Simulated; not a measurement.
# Simulated STM of Pt(110)-(1x3)-I, longbridge site, part 2 of 3

Wanted: filled- and empty-state images of Pt(110)-(1x3)-I, longbridge site.

Plane-wave DFT, PBE, built-in PAW (the session's first sound run).

So far, work function, upper face (eV): step 2 (relaxing the slab) 4.35.

### 3. Images and spectra

This step: plane-wave DFT, PBE, built-in PAW; Tersoff-Hamann images.

In the Tersoff-Hamann model the current follows the density of the states between the Fermi level and the bias, at the tip's place. That density is a faint tail, so the mesh is dense, empty bands are added and converged tightly, and narrow windows give the spectrum.

Input file input.yaml:

```yaml
crystal:
  lattice:
    - [11.76, 0.0, 0.0]
    - [0.0, 2.7718585823, 0.0]
    - [0.0, 0.0, 24.5495586338]
  atoms:
    - { symbol: Pt, position: [1.7e-09, 0.0, 0.346238404] }
    - { symbol: Pt, position: [0.3333333317, 0.0, 0.346238404] }
    - { symbol: Pt, position: [0.6666666667, 0.0, 0.346238404] }
    - { symbol: Pt, position: [0.1666666667, 0.5, 0.4026927506] }
    - { symbol: Pt, position: [0.5000000017, 0.5, 0.4026927506] }
    - { symbol: Pt, position: [0.8333333317, 0.5, 0.4026927506] }
    - { symbol: Pt, position: [-0.0020287392, 0.0, 0.4617666375] }
    - { symbol: Pt, position: [0.3353620726, 0.0, 0.4617666375] }
    - { symbol: Pt, position: [0.6666666667, 0.0, 0.4607416483] }
    - { symbol: Pt, position: [0.1666666667, 0.5, 0.5177146978] }
    - { symbol: Pt, position: [0.4945871756, 0.5, 0.5256553312] }
    - { symbol: Pt, position: [0.8387461577, 0.5, 0.5256553312] }
    - { symbol: Pt, position: [0.007508833, 0.0, 0.5786107504] }
    - { symbol: Pt, position: [0.3258245003, 0.0, 0.5786107504] }
    - { symbol: Pt, position: [0.6666666667, 0.0, 0.5712452729] }
    - { symbol: I, position: [0.1666666667, 0.0, 0.6577226796] }
kpoints:
  mp_grid: { grid: [6, 22, 1] }
hamiltonian:
  xc: pbe
scf:
  occupations: { method: fermi_dirac, width: 0.05 }
  convergence: { dr2_threshold: 1.0e-09 }
  n_extra_bands: 31
efield:
  axis: 3
  dipole_correction: true
  ramp_position: 0.97
  ramp_width: 0.06
output:
  band_densities:
    - { e_range: [-0.1, 0] }
    - { e_range: [-0.5, 0] }
    - { e_range: [-1.0, 0] }
    - { e_range: [0, 0.1] }
    - { e_range: [0, 0.5] }
    - { e_range: [0, 1.0] }
    - { e_range: [-2.0, -1.8] }
    - { e_range: [-1.8, -1.6] }
    - { e_range: [-1.6, -1.4] }
    - { e_range: [-1.4, -1.2] }
    - { e_range: [-1.2, -1.0] }
    - { e_range: [-1.0, -0.8] }
    - { e_range: [-0.8, -0.6] }
    - { e_range: [-0.6, -0.4] }
    - { e_range: [-0.4, -0.2] }
    - { e_range: [-0.2, 0.0] }
    - { e_range: [0.0, 0.2] }
    - { e_range: [0.2, 0.4] }
    - { e_range: [0.4, 0.6] }
    - { e_range: [0.6, 0.8] }
    - { e_range: [0.8, 1.0] }
    - { e_range: [1.0, 1.2] }
    - { e_range: [1.2, 1.4] }
    - { e_range: [1.4, 1.6] }
    - { e_range: [1.6, 1.8] }
    - { e_range: [1.8, 2.0] }
  band_residual_tolerance: 0.0001
  dos: { projected: true, e_range: [-5, 4] }
  write_potential: true
  write_density: true
  volumetric_format: npy
```

Command:

```sh
$ dft run input.yaml --threads 4 --pin off --max-ram 12288MiB --backend cpu --events-out ev --progress --plain --runs-dir out
```

Numbers of over 12 decimals in the logs are rounded to 6 here.

The program printed:

```text
[...]
Crystal: 16 atoms, lattice volume = 800.243 Å³
Basis set: ecut = 420 eV, 15685 PW (Γ)
Bands: 175, of which v1, the nominal top of the filled ones, is band 144 counted from 1 (143 counted from 0)
Symmetry: 4 space group operations
[...]
k-points: 48 of 132
[...]
SCF iter   1: F=—  HF=-195351.330720 eV  |F-HF|=—  |Δ(HF+E_count)|=         —  Δρ=1.24e-2  dr2=1.38e1  ethr=1.77e-3  p=0.076 e·Å  D=1.73e-2 V/Å  ΔV_dip=-0.42 eV  dr2_dipole=4.17e0  V_vac-E_F(+/−)=4.54/4.97 eV  ⟨swp⟩=7.9  Hψ=36631  notcnv=0  defer=334
[...]
SCF iter  14: F=-195351.115172 eV  HF=-195351.115172 eV  |F-HF|=1.05e-9  |Δ(HF+E_count)|=   2.88e-9  Δρ=1.71e-7  dr2=8.17e-10  ethr=1.00e-12  p=0.178 e·Å  D=4.03e-2 V/Å  ΔV_dip=-0.99 eV  dr2_dipole=5.81e-11  V_vac-E_F(+/−)=4.33/5.32 eV  ⟨swp⟩=18.5  Hψ=36002  notcnv=0
SCF 1 converged in 14 iterations: F = -195351.115172 eV  dr2 = 8.17e-10
[...]
WARN: The output density's exchange-correlation potential varies sharply where the density is thin. Do not read a vacuum level from v_tot or v_xc, or from such a field of the output density. On a cell that repeats whose density bears no net charge and no dipole along the vacuum's axis use v_es (v_loc + v_h of the components); under efield.dipole_correction with no amplitude use v_es + v_field, which holds any externa [...]
SCF converged after 14 iterations
Free energy (F): -195351.115172 eV
[...]
Internal energy: -195350.884757 eV  (E = F + TS)
E sigma→0 (E₀):  -195350.999965 eV
Entropy (-TS):   -0.230415 eV (-14.401 meV/atom)
Fermi energy:    3.664920 eV
Dipole field:    D = 0.040307 V/Å  (p = 0.178254 e·Å, saw-weighted, corrected)
Work function:   Φ+ = 4.3299 eV   Φ− = 5.3194 eV
[...]
--- Band table (eV; the first three rows and the last of 48) ---
  k-point 0: bands = [... 140 lower, 3.4607, 3.5168, 3.5225, 3.5955, 3.6143, 3.6721, 3.6821, 3.7620, ... 27 higher]
  k-point 1: bands = [... 140 lower, 3.3814, 3.4116, 3.5220, 3.5738, 3.6755, 3.6918, 3.7425, 3.7608, ... 27 higher]
  k-point 2: bands = [... 140 lower, 3.3156, 3.3872, 3.4486, 3.5301, 3.5656, 3.5850, 3.6227, 3.7135, ... 27 higher]
  k-point 47: bands = [... 140 lower, 3.9181, 3.9783, 4.1756, 4.1956, 4.8420, 5.5973, 5.6902, 5.7300, ... 27 higher]
--- Band densities, each state counted as filled ---
  window                                       electrons  max residual (eV)  cut levels
  e_range: [-0.1, 0]                            2.727273             3.0e-6           0
  e_range: [-0.5, 0]                           14.772727             3.0e-6           0
  e_range: [-1, 0]                             27.651515             3.0e-6           0
  e_range: [0, 0.1]                             3.015152             1.1e-5           0
  e_range: [0, 0.5]                            10.287879             2.7e-5           0
  e_range: [0, 1]                              12.954545             3.4e-5           0
  e_range: [-2, -1.8]                           4.954545             1.7e-6           0
  e_range: [-1.8, -1.6]                         5.015152             1.6e-6           0
  e_range: [-1.6, -1.4]                         5.484848             1.5e-6           0
  e_range: [-1.4, -1.2]                         4.439394             2.1e-6           0
  e_range: [-1.2, -1]                           4.727273             2.0e-6           0
  e_range: [-1, -0.8]                           5.090909             2.0e-6           0
  e_range: [-0.8, -0.6]                         4.696970             2.2e-6           0
  e_range: [-0.6, -0.4]                         6.318182             2.0e-6           0
  e_range: [-0.4, -0.2]                         5.727273             2.2e-6           0
  e_range: [-0.2, 0]                            5.818182             3.0e-6           0
  e_range: [0, 0.2]                             5.590909             1.8e-5           0
  e_range: [0.2, 0.4]                           3.651515             2.7e-5           0
  e_range: [0.4, 0.6]                           1.651515             3.4e-5           0
  e_range: [0.6, 0.8]                           1.212121             3.4e-5           0
  e_range: [0.8, 1]                             0.848485             2.9e-5           0
  e_range: [1, 1.2]                             0.863636             2.6e-5           0
  e_range: [1.2, 1.4]                           1.212121             1.6e-5           0
  e_range: [1.4, 1.6]                           0.742424             2.3e-5           0
  e_range: [1.6, 1.8]                           1.075758             2.9e-5           0
  e_range: [1.8, 2]                             1.151515             3.3e-5           0
```

It took 6.9 min on 4 threads of Arm Neoverse V1, shared host; peak memory 7.2 GiB; 27 min of CPU time.

Numbers from this step:

```
energy at zero smearing        : -195351.0000 eV
work function, upper face      : 4.330 eV
work function, lower face      : 5.319 eV
dipole along the normal        : 0.1783 e·Å
decay constant at -0.1 V       : 1.163 Å⁻¹
decay constant at -0.5 V       : 1.211 Å⁻¹
decay constant at -1 V         : 1.221 Å⁻¹
decay constant at +0.1 V       : 1.200 Å⁻¹
decay constant at +0.5 V       : 1.102 Å⁻¹
decay constant at +1 V         : 1.066 Å⁻¹
step between the vacuum levels : -0.9895 eV
```

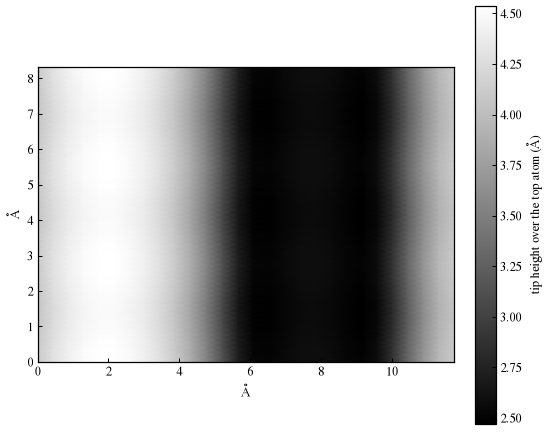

Tip height over the top atom over a1 and a2. Constant current at the density 5.805e-06 e/Å^3, sample bias +0.5 V. The cell is repeated, with its origin at the lower left corner.

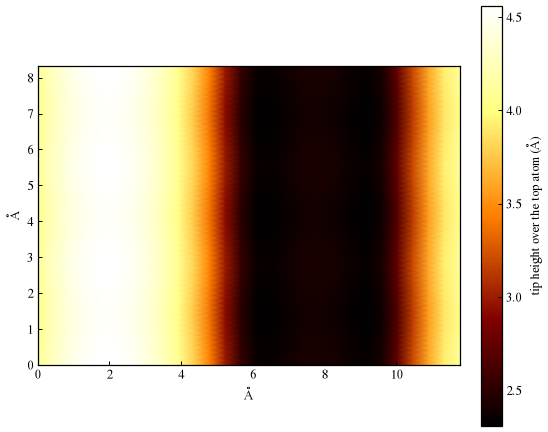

Tip height over the top atom over a1 and a2. Constant current at the density 1.220e-05 e/Å^3, sample bias +1 V. The cell is repeated, with its origin at the lower left corner.

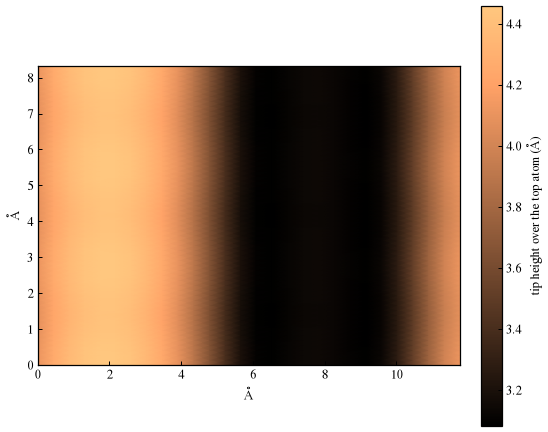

Tip height over the top atom over a1 and a2. Constant current at the density 6.659e-07 e/Å^3, sample bias -0.1 V. The cell is repeated, with its origin at the lower left corner.

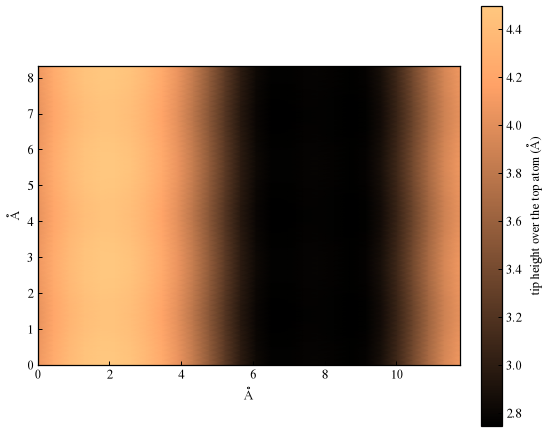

Tip height over the top atom over a1 and a2. Constant current at the density 3.954e-06 e/Å^3, sample bias -1 V. The cell is repeated, with its origin at the lower left corner.

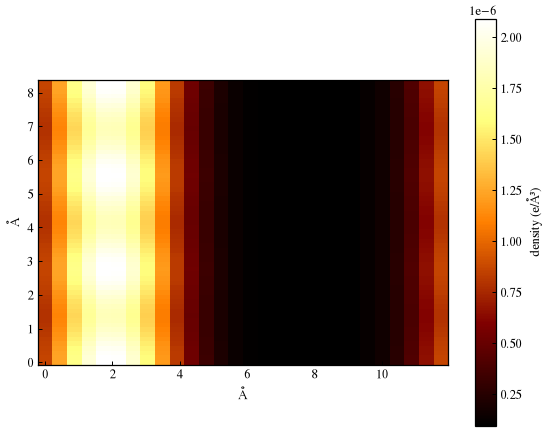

Density over a1 and a2. Constant height 4 Å over the top atom, sample bias -0.1 V. The cell is repeated, with its origin at the lower left corner.

The local density of states 4 A over the top atom by energy, zero at the Fermi level; values in e/(Å³ eV):

```
energy (eV)  mean over the cell  over I (atom 16)  over Pt (atom 13)
      -1.90              1.3e-6            6.3e-6             1.4e-6
      -1.70              1.0e-6            5.1e-6             1.0e-6
      -1.50              7.9e-7            3.5e-6             7.4e-7
      -1.30              1.2e-6            5.2e-6             1.1e-6
      -1.10              9.5e-7            3.7e-6             1.1e-6
      -0.90              3.4e-6            1.2e-5             4.1e-6
      -0.70              1.7e-6            6.3e-6             2.1e-6
      -0.50              3.2e-6            1.3e-5             4.0e-6
      -0.30              6.2e-6            2.5e-5             6.6e-6
      -0.10              5.3e-6            1.8e-5             6.9e-6
      -0.05              6.7e-6            2.1e-5             8.6e-6
       0.05              5.4e-6            1.9e-5             7.2e-6
       0.10              5.7e-6            1.9e-5             7.7e-6
       0.30              1.5e-5            5.5e-5             1.9e-5
       0.50              9.7e-6            4.1e-5             1.2e-5
       0.70              1.6e-5            5.8e-5             1.8e-5
       0.90              1.5e-5            5.2e-5             1.7e-5
       1.10              1.7e-5            6.6e-5             1.9e-5
       1.30              1.5e-5            5.9e-5             1.8e-5
       1.50              1.1e-5            3.9e-5             1.4e-5
       1.70              2.0e-5            5.9e-5             2.5e-5
       1.90              3.2e-5            9.0e-5             4.0e-5
```

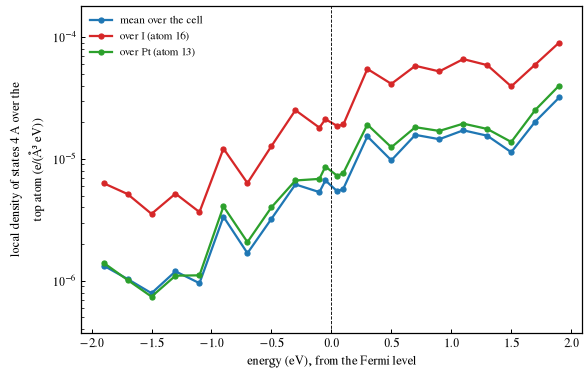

Local density of states 4 A over the top atom, plotted against energy.

States from -1 to 0 eV. Table of planar mean of the window's density by height over the top atom:

```csv
height over the top atom (Å),planar mean of the window's density (e/Å³)
1.50,0.00146
1.75,8.4e-4
2.00,4.7e-4
2.25,2.6e-4
2.50,1.5e-4
2.75,8.1e-5
3.00,4.5e-5
3.25,2.5e-5
3.50,1.3e-5
3.75,7.3e-6
4.00,4.0e-6
4.25,2.1e-6
4.50,1.2e-6
4.75,6.3e-7
5.00,3.4e-7
5.25,1.8e-7
5.50,1.0e-7
5.75,5.5e-8
6.00,3.0e-8
6.25,1.6e-8
6.50,8.9e-9
6.75,4.9e-9
```

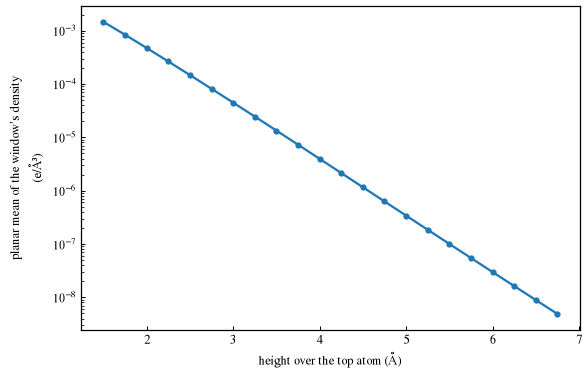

Planar mean of the window's density, plotted against height over the top atom.

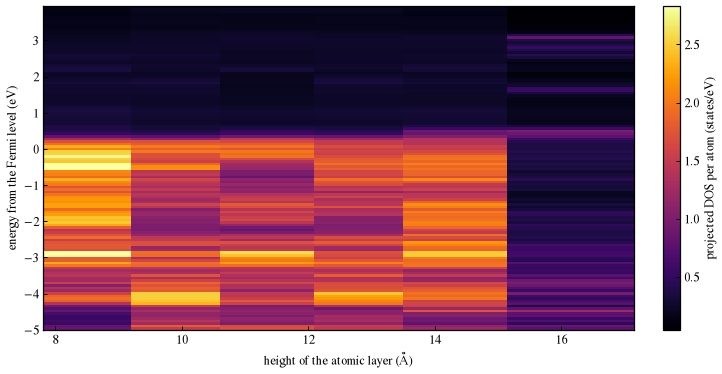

Projected DOS per atom over height of the atomic layer and energy from the Fermi level. Layers: Pt3 Pt3 Pt3 Pt3 Pt3 I from below.

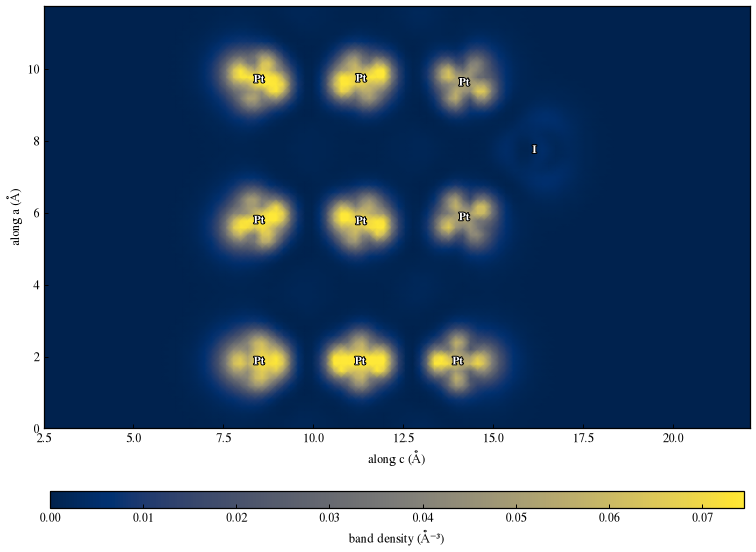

Band density in the ca plane at fractional y = 0.000, with atoms of Pt and I within 0.2 Å of it. The map starts off the cell's origin, so that atoms lie inside it. The far vacuum is left out of the map.

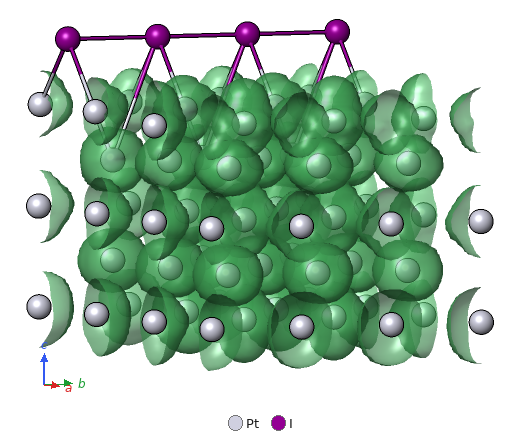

Surface of band density = 0.016 Å⁻³, which holds about 70 % of the integral of its size. 1×3×1 cells are drawn.

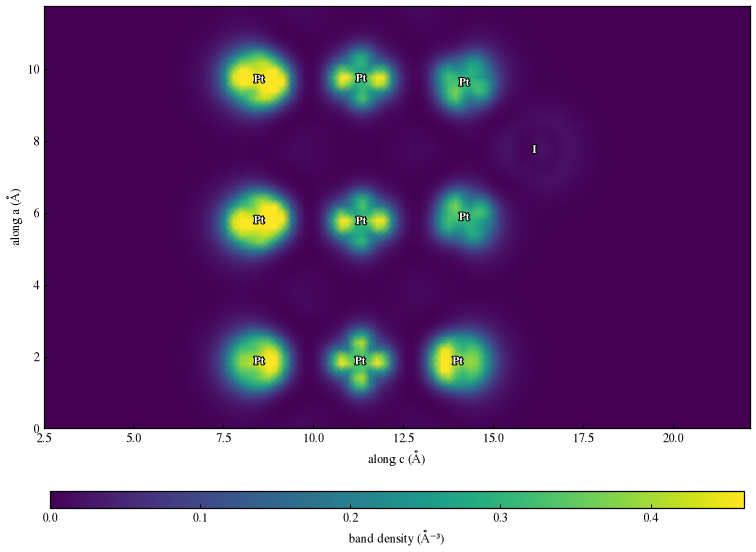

Band density in the ca plane at fractional y = 0.000, with atoms of Pt and I within 0.2 Å of it. The map starts off the cell's origin, so that atoms lie inside it. The far vacuum is left out of the map.

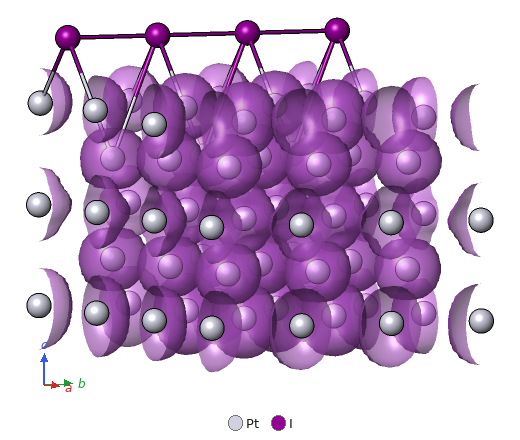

Surface of band density = 0.086 Å⁻³, which holds about 70 % of the integral of its size. 1×3×1 cells are drawn.

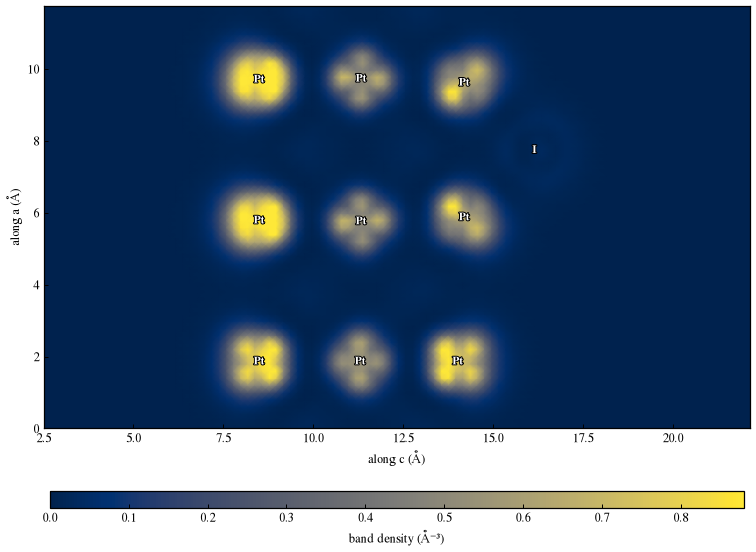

Band density in the ca plane at fractional y = 0.000, with atoms of Pt and I within 0.2 Å of it. The map starts off the cell's origin, so that atoms lie inside it. The far vacuum is left out of the map.

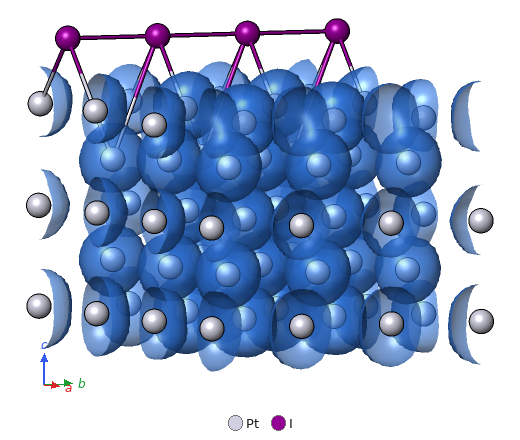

Surface of band density = 0.15 Å⁻³, which holds about 70 % of the integral of its size. 1×3×1 cells are drawn.

By hand: a state at energy E under a flat barrier decays with κ = 0.512 √(barrier in eV) Å⁻¹. For the window at +0.1 V the mean barrier is 4.33 − (+0.05) = 4.28 eV, so κ = 1.06 Å⁻¹ for states at the zone centre; the fit gives 1.20 Å⁻¹. It is larger, as for states with momentum along the surface, which decay faster.

Over the biases and setpoints the corrugation runs from 1.4 to 2.3 Å.

[end of part 2 of 3]

[Logs are printed without paths, hosts, clocks, repeated set-up lines and the standing remarks that a program may print on its own settings, such as how far it seeks lower states.]

[Hosts, paths, dates, database ids (printed as entryN), source tags and the programs' standing remarks are cut or masked in the printed files.]
